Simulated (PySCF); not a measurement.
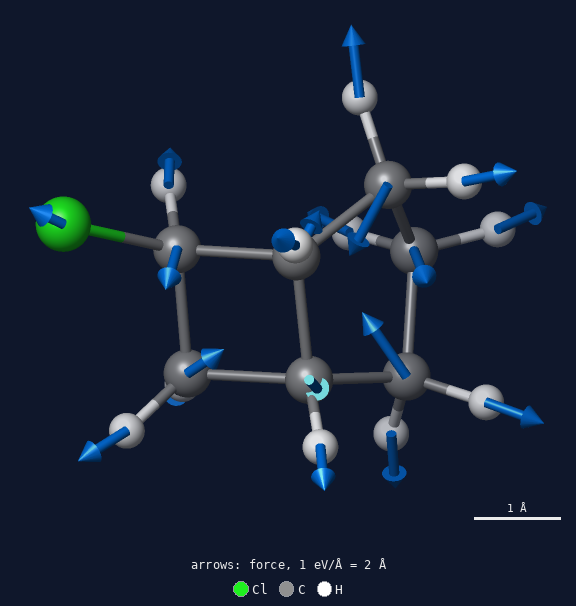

Starting geometry of C₇H₁₁Cl with the computed forces as blue arrows. A ball-and-stick model, seen at a tilt.

The start comes from GFN2-xTB.

Theory: PBE0-D3(BJ)/def2-SVP geometry optimisation, gas phase (PySCF). 

**Is this structure relaxed? If not, where do the atoms go?**

It isn't relaxed: the largest force vector, on a C atom, is 0.54 eV/Å. The final displacements follow the starting forces only in part (cosine between the two patterns 0.32). The largest move after the best rigid fit is that of the Cl atom, 0.058 Å. Largest moves by element: Cl 0.058 Å, H 0.055 Å, C 0.019 Å. Some distances before and after: C–C 1.547 → 1.562 Å, C–H 1.091 → 1.104 Å, C–Cl 1.778 → 1.787 Å, C–C 1.540 → 1.545 Å. Over 3 geometry steps the energy falls by 0.041 eV. The run took roughly 2.4 core-minutes on a shared host.
